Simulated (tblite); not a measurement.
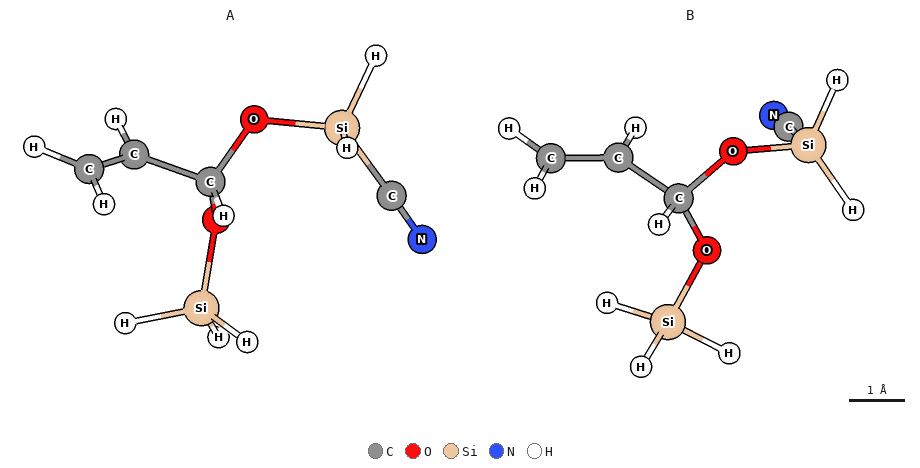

Two geometries of C₄H₉NO₂Si₂, drawn at one scale. One is the start of a relaxation, the other its converged end. A ball-and-stick model, seen at a tilt.

These are results of GFN2-xTB geometry optimisation, gas phase in tblite, not measurements. 

Which one is relaxed?

Structure B is the relaxed one. Over 213 geometry steps the energy falls by 0.544 eV. The largest move after the best rigid fit is that of the N atom, 3.31 Å. Largest moves by element: N 3.31 Å, H 2.04 Å, C 1.91 Å, O 1.39 Å, Si 0.62 Å. Some distances before and after: O–Si 3.272 → 2.731 Å, C–O 1.437 → 1.389 Å, O–Si 1.666 → 1.630 Å, H–Si 1.490 → 1.460 Å. Bond angles that change, for instance: H–Si–H 105.6° → 117.5°, O–Si–H 109.3° → 98.7°, C–O–Si 118.5° → 128.5°. Among other motions, groups turn about C–O by about 95°, C–O by about 25°. Cost: 3.2 s on 1 thread of Arm Neoverse N1, with other jobs on the host.
